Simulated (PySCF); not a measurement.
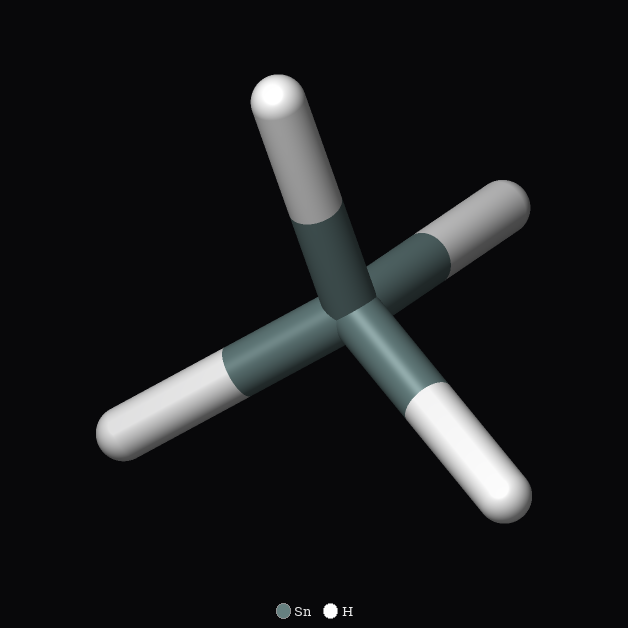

Computed geometry: PBE0-D4/def2-TZVP optimisation. No frequency run is at hand to confirm it as a minimum. Properties computed with CCSD(T)/CBS estimate, frozen core: MP2 correlation extrapolated from def2-TZVPP and def2-QZVPP, CCSD(T) minus MP2 from the smaller set, core potentials on Sn (PySCF 2.14.0).

Predict the main results.

The species is SnH4.
- T1 diagnostic: 0.013
